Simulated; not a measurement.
# Structure: 2H-MoSSe bilayer, 2H (AA')

2H-MoSSe bilayer, 2H (AA'); a = 3.214 Å in the plane. Cell and atoms were relaxed with PBE with D3(BJ) dispersion.

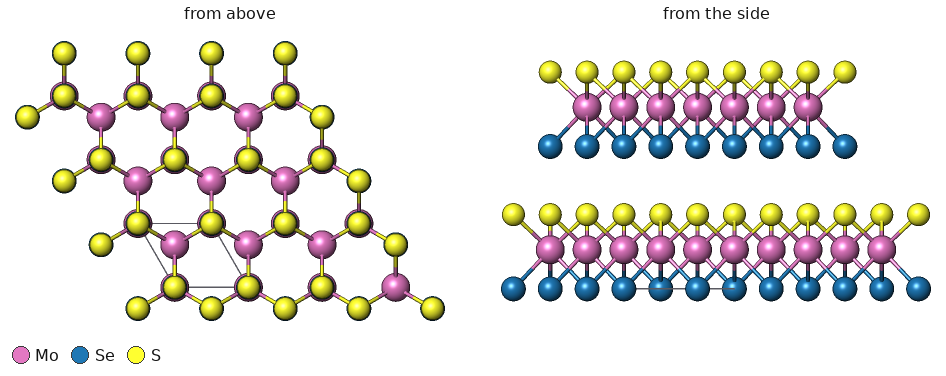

Two layers lie on one another. The gap between them, from the highest nuclei of one to the lowest of the next, measures 2.97 Å, and no bonds cross it. The closest atoms on its two sides are 3.50 Å apart. Around each Mo lie three Se and three S, at the corners of a trigonal prism, 2.41–2.52 Å away. Seen from above, the lower neighbours of Mo hide right under the upper ones, as in any trigonal prism that stands upright.

Run time: 2.9 min on 4 threads of Intel Xeon at 2.50GHz (Skylake/Cascade Lake), shared host (cell relaxation, PBE-D3(BJ), MoSeS, 6 atoms, k-mesh 12×12×1, cutoff 420 eV).
